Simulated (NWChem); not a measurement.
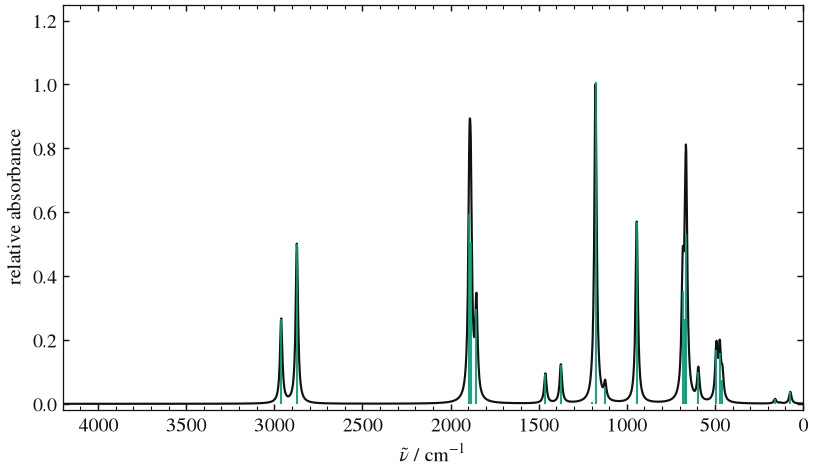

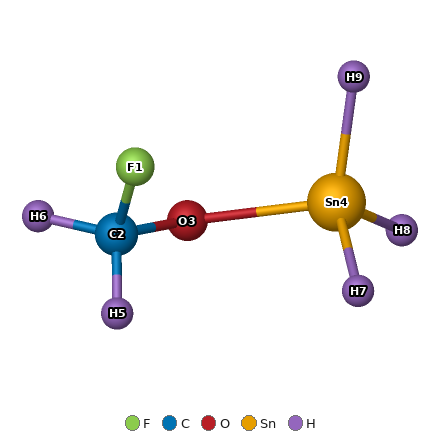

Infrared spectrum of CH₅FOSn, SMILES FC[O][SnH3], singlet. Unscaled harmonic wavenumbers and double-harmonic intensities, PBE/def2-SVP (dispersion D3(BJ)), NWChem 7.3.0, at a geometry relaxed at this level, isolated molecule. Lorentzian lines of 16 cm⁻¹ full width. Close modes add up in the curve.

Q: Which is the highest mode?

A: 2961.1 cm⁻¹ (67.3 km/mol).

Q: Which lines are the most intense?

A: 1177.6 cm⁻¹ (256.1 km/mol), 1893.0 cm⁻¹ (151.3 km/mol) and 943.7 cm⁻¹ (144.4 km/mol).

Q: List the modes.

A:
```csv
cm⁻¹,km/mol
72.2,9.3
129.4,0.7
158.6,3.6
457.2,19.3
472.5,40.5
491.9,42.5
594.2,25.7
662.9,134.9
667.0,67.2
682.5,89.9
943.7,144.4
1122.7,13.4
1177.6,256.1
1197.4,1.7
1374.2,31.0
1461.9,23.8
1853.2,75.4
1884.9,128.5
1893.0,151.3
2872.0,127.4
2961.1,67.3
```

Note: core potentials past krypton; double-zeta basis; one conformer of a flexible molecule.

The NWChem run behind this (9 atoms in its input) took 9.3 min of wall time on one thread of Intel Xeon 6975P-C (Granite Rapids). Command: `nwchem run.nw > run.out`. The host was shared with other jobs.
